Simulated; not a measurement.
# MoPb2 (built on the sites of a database entry of Ge2Mo): vibrational entropy S against temperature, fitted and tested on a withheld row

System: MoPb2 (built on the sites of a database entry of Ge2Mo), 2 Pb and 1 Mo in the cell, space group I4/mmm. Cell as run: a = 5.511, b = 5.511, c = 5.511 Å, angles 141.4, 141.4, 55.7°, 3 atoms. From the study “MoPb2 (built on the sites of a database entry of Ge2Mo): from the cell to its phonons”.

Method: DFT PBEsol, scalar-relativistic, plane waves, PAW. Settings shared by all rows: cutoff 420 eV, 16×16×16 k-mesh, 2×2×2 q-mesh, Methfessel-Paxton occupations, smearing width 0.2 eV. The program's warnings: eigensolver not converged and phonon interpolation lacks quadrupole term. The q mesh stands for a supercell only 7.3 Å across, so branches between the solved wavevectors are rough. Spin-orbit coupling is left out, which can matter for the heavy elements here. A phonon run warned that its eigensolver left some bands unconverged in a pass. The starting cell was built on a prototype and not taken from a measurement, so the phase need not exist. These are harmonic frequencies at zero temperature: anharmonic shifts, linewidths and thermal expansion are left out.

Harmonic thermodynamic functions per atom, from the density of states. Interpolated from a 2×2×2 q mesh, rough between the solved points.

Results; the value marked ? is withheld:

```tsv
temperature (K)	vibrational entropy S (J/mol-atom/K)
0	0.00
50	7.00
100	18.72
200	34.22
300	43.98
400	51.02
500	?
600	61.05
700	64.87
800	68.19
900	71.12
1000	73.74
```

Fit the rows given and predict the vibrational entropy S at temperature = 500 K.

**Law.** At high temperature the harmonic entropy is S = 3R [ln(T/θ₀) + 1] + b/T², with kθ₀ the geometric mean of ħω, so S − 3R ln T is a straight line in 1/T² (3R = 24.943 J/(mol K), T in K). Only rows from 300 K up are used. In symbols, S − 3R ln T = c0 + c1 (10⁴/T²), with vibrational entropy S in J/mol-atom/K.

**Fit.** Least squares on 7 rows: the means are 0.0371096 for 10⁴/T² and -98.4902 for S − 3R ln T; the sums about the means are Sxx = 0.00829651 and Sxy = 0.0220365. So c1 = Sxy/Sxx = 2.6561 and c0 = -98.4902 − c1 × 0.0371096 = -98.5888.

```tsv
temperature (K)	10⁴/T²	S − 3R ln T	computed	fit	computed − fit
300	0.11111	-98.2917	43.98	43.978	0.002
400	0.0625	-98.4275	51.02	51.025	-0.005
600	0.027778	-98.5112	61.05	61.046	0.004
700	0.020408	-98.5362	64.87	64.872	-0.002
800	0.015625	-98.5469	68.19	68.190	0.000
900	0.012346	-98.5549	71.12	71.119	0.001
1000	0.01	-98.5629	73.74	73.741	-0.001
```

The intercept is 3R (1 − ln θ₀), so θ₀ = exp(1 − c0/3R) = 142 K, or 98.4 cm⁻¹.

**Prediction.** At temperature = 500 K, 10⁴/T² = 0.04, the fit gives S − 3R ln T = -98.4826, so the law predicts 56.531 J/mol-atom/K. The computed value is 56.53 J/mol-atom/K, within one unit of its last digit of the prediction. The row lies between fitted rows, so this is an interpolation.

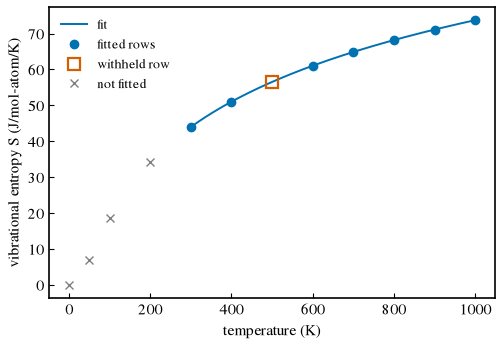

The rows, the fitted law and the withheld row.

The run (DFPT phonons, PBEsol, MoPb2, 3 atoms, k-mesh 16×16×16, cutoff 420 eV, q-mesh 2×2×2) took 4.5 min on 8 threads of Intel Xeon 6975P-C (Granite Rapids), shared host.

[Logs are printed without paths, hosts, clocks, repeated set-up lines and the standing remarks that a program may print on its own settings, such as how far it seeks lower states.]

[Hosts, paths, dates, database ids (printed as entryN), source tags and the programs' standing remarks are cut or masked in the printed files.]
